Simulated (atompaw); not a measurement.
# Run report: Pt, pseudopotential generation

- system: platinum (Pt, Z = 78), core [Xe] 4f14, reference valence 5d9 6s1 6p0, valence charge 10.
- method: PAW (atompaw) potential, LDA (PW92), scalar-relativistic, made with atompaw 4.2.0.5

## The input
```
Pt 78
LDA-PW scalarrelativistic loggrid 2001 logderivrange -2 5 176
6 6 5 4 0 0
6 0 1
6 1 0
5 2 9
0 0 0
c
c
c
c
c
v
c
c
c
c
v
c
c
v
c
2
3.00 2.90 2.65 2.36
y
2.45
n
y
1.55
n
y
0.75
n
custom rrkj vanderbiltortho besselshape
bessel
3.00
3.00
3.00
3.00
2.00
3.00
```

The lines that ask for output files, and the closing END, are left off the end of the input.

Run as:
```bash
atompaw < Pt.input > Pt.log
```

## Log
```
 Completed calculations for Pt (AE)

 Exchange-correlation type: LDA, Perdew-Wang correlation

 Radial integration grid is logarithmic
 r0 =   8.7953405E-05 h =   6.8603656E-03   n =      2001 rmax =   8.0000000E+01

 Scalar relativistic calculation

 AEatom converged in  40 iterations
   nz     =  78.00
   delta  =       1.077805472031E-14

 All Electron Orbital energies:
  n  l      occupancy      energy
  1  0      2.0000000E+00 -5.7605044E+03
  2  0      2.0000000E+00 -1.0120601E+03
  3  0      2.0000000E+00 -2.3769950E+02
  4  0      2.0000000E+00 -5.1029784E+01
  5  0      2.0000000E+00 -7.5116997E+00
  6  0      1.0000000E+00 -4.3817493E-01
  2  1      6.0000000E+00 -8.7735641E+02
  3  1      6.0000000E+00 -1.9848211E+02
  4  1      6.0000000E+00 -3.8165811E+01
  5  1      6.0000000E+00 -4.1369512E+00
  6  1      0.0000000E+00 -7.0332555E-02
  3  2      1.0000000E+01 -1.5590594E+02
  4  2      1.0000000E+01 -2.2547794E+01
  5  2      9.0000000E+00 -4.6858161E-01
  4  3      1.4000000E+01 -5.1818893E+00

 Total energy
   Total                    :   -36806.47582100653381

 ---
 Completed calculations for Pt (SC)

 Exchange-correlation type: LDA, Perdew-Wang correlation

 Radial integration grid is logarithmic
 r0 =   8.7953405E-05 h =   6.8603656E-03   n =      2001 rmax =   8.0000000E+01

 Scalar relativistic calculation

 SCatom converged in   4 iterations
   nz     =  78.00
   delta  =       2.492181668372E-15

 Valence Electron Orbital energies:
  n  l      occupancy      energy
   6  0      1.0000000E+00 -4.3817493E-01
   6  1      0.0000000E+00 -7.0332554E-02
   5  2      9.0000000E+00 -4.6858160E-01

 Total energy
   Total                    :   -36806.47582096092810
   Valence                  :     -726.32139637983983

 PAW parameters:
       lmax =            2
         rc =    3.0124201792724921
        irc =         1523
   rc_shape =    2.9108378342596501
    rc_vloc =    2.6624676599279287
    rc_core =    2.3693675989391672
   Vloc: truncated form - Vps(r)=A.sin(qr)/r for r<rc
   Projector type: RRKJ pseudization + Vanderbilt ortho.
   Bessel compensation charge shape zeroed at   2.9108E+00

 Number of basis functions     6
 No.   n  nodes  l      Energy         Cp coeff         Occ
  1    6    5    0   -0.4381749E+00  0.6185496E+01  0.1000000E+01
  2  999    6    0    0.2450000E+01  0.1705219E+01  0.0000000E+00
  3    6    4    1   -0.7033255E-01  0.1022208E+03  0.0000000E+00
  4  999    5    1    0.1550000E+01  0.3402221E+00  0.0000000E+00
  5    5    2    2   -0.4685816E+00 -0.2990704E+00  0.9000000E+01
  6  999    3    2    0.7500000E+00  0.3755811E+01  0.0000000E+00

 Eigenvalues of overlap operator (in the basis of projectors):
    1        2.71320319E-02
    2        4.26827377E-01
    3        6.80713527E-01
    4        2.54742473E+01
    5        5.15539521E+01
    6        2.34055876E+02

 Orbital leakage outside PAW augmentation regions
   orb  is_core?  %out_of_sphere
   1 0    T           0.00
   2 0    T           0.00
   3 0    T           0.00
   4 0    T           0.00
   5 0    T           0.00
   6 0    F          39.69
   2 1    T           0.00
   3 1    T          -0.00
   4 1    T           0.00
   5 1    T           0.05
   6 1    F          80.57
   3 2    T           0.00
   4 2    T           0.00
   5 2    F           6.57
   4 3    T           0.00

 Summary of PAW energies
   Total valence energy     :   -726.32139941651349
   Smooth energy            :     34.04741033802890
   One center               :   -760.36880975454233
   Smooth kinetic           :     29.56856364614757
   Vloc energy              :      8.53151149251501
   Smooth exch-corr         :     -8.24975274404755
   One-center xc            :   -679.59749901832083
```

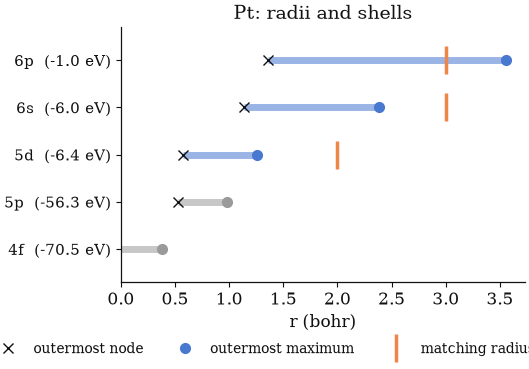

*Outer shells of the all-electron reference atom: each bar runs from the outermost node (or the nucleus) to the outermost maximum of u(r); the tick is the radius chosen for the pseudo-wave. Shells without a tick have no pseudo-wave of their own. Levels, nodes and maxima are from ld1.x, scalar-relativistic.*

- Radii against the shells: 5d: 2.00 bohr, outside the maximum; 6s: 3.00 bohr, outside the maximum; 6p: 3.00 bohr, between node and maximum.

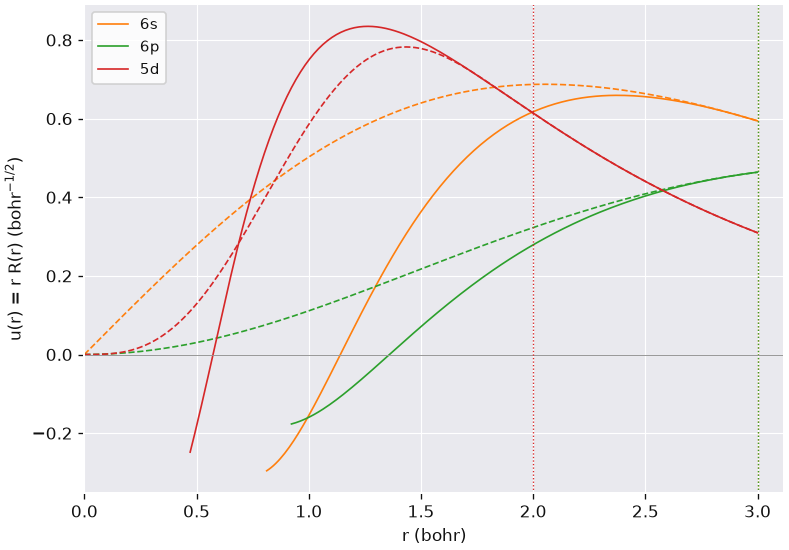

*All-electron valence functions (solid) with their pseudo partners (dashed). Dotted lines mark the matching radii. The innermost oscillations of some all-electron curves aren't drawn.*

Pseudo-waves: 6s has no node; 6p has no node; 5d has no node.

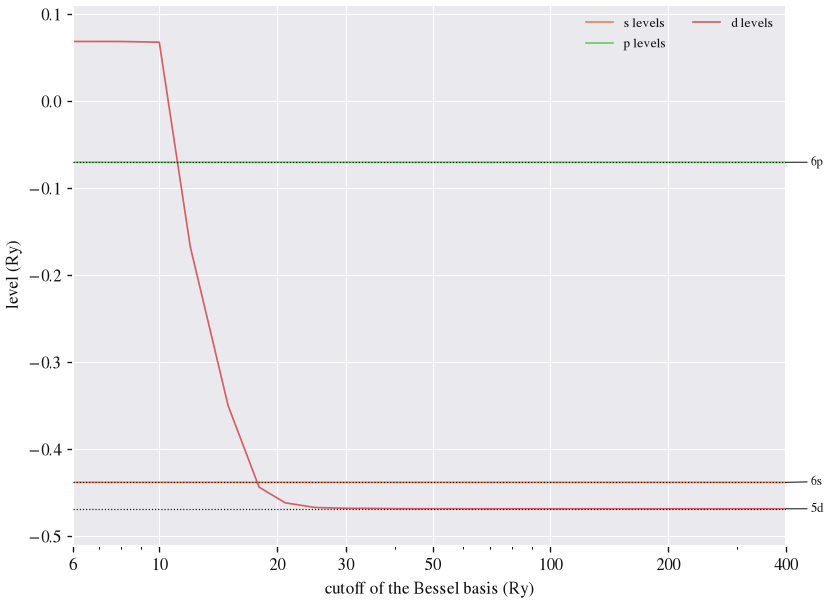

*The pseudo-atom Hamiltonian at the reference potential is diagonalised in spherical Bessel functions (20 bohr box) up to the cutoff. Curves: the lowest levels of each channel that holds a bound state. Dotted lines: the all-electron valence levels.*

- Ghost states: no ghost state below the valence levels in the s, p, d, f channels. The curves of the valence states settle on the dotted lines.
- All-electron valence levels: 6s: -0.44 Ry; 6p: -0.07 Ry; 5d: -0.47 Ry.

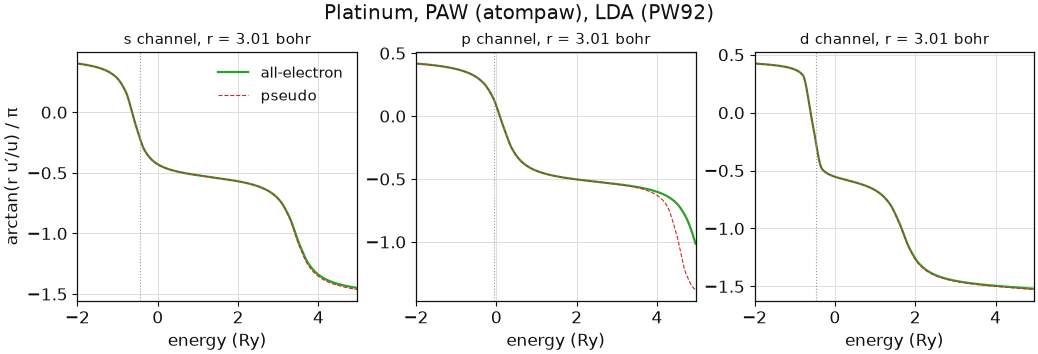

*Unwrapped phase arctan(r u′/u) in units of π against energy, all-electron (solid) and pseudo (dashed); the pseudo phase is matched to the all-electron one at the reference energy. Here u = r R(r). The dotted line marks the reference energy of the channel.*

- Poles, where the radial function vanishes at the test radius: s: all-electron at 0.6 Ry, pseudo at 0.6 Ry; p: all-electron at 1.9 Ry, pseudo at 1.9 Ry; d: all-electron at -0.3 and 4.2 Ry, pseudo at -0.3 and 4.0 Ry.
- Range over which the phases agree within 0.05 rad: s: up to about 3.4 Ry; p: up to about 3.8 Ry; d: over the whole range drawn.

## Summary

- outcome: generated
- cutoffs needed: 30 Ry and 45 Ry (the cutoffs, on a coarse ladder, from which the occupation-weighted sum of valence levels, in a spherical-Bessel basis at the reference potential, stays within 10 and 1 mRy of its value at 400 Ry); ghost states and empty shells don't enter this sum
- ghost test: no ghost state below the valence levels in the s, p, d, f channels (spherical-Bessel basis up to 400 Ry, 20 bohr box)
- lowest eigenvalue of the overlap operator S in a Bessel basis (separate test): 0.51 (d channel)
- overlap eigenvalues printed by atompaw (projector basis): 0.0271, 0.427, 0.681, 25.5, 51.6, 234
- share of each valence orbital outside the PAW sphere: 6s 40 %, 6p 81 %, 5d 7 %
- range over which the phases arctan(r u′/u) at the test radius agree within 0.05 rad (a looser test near the poles than one of phase shifts): s: up to about 3.4 Ry; p: up to about 3.8 Ry; d: over the whole range computed
- valence energy, all-electron and PAW: −726.3214 and −726.3214 Ry
- hardware: 1 CPU thread, shared host
- wall time: 9.8 s
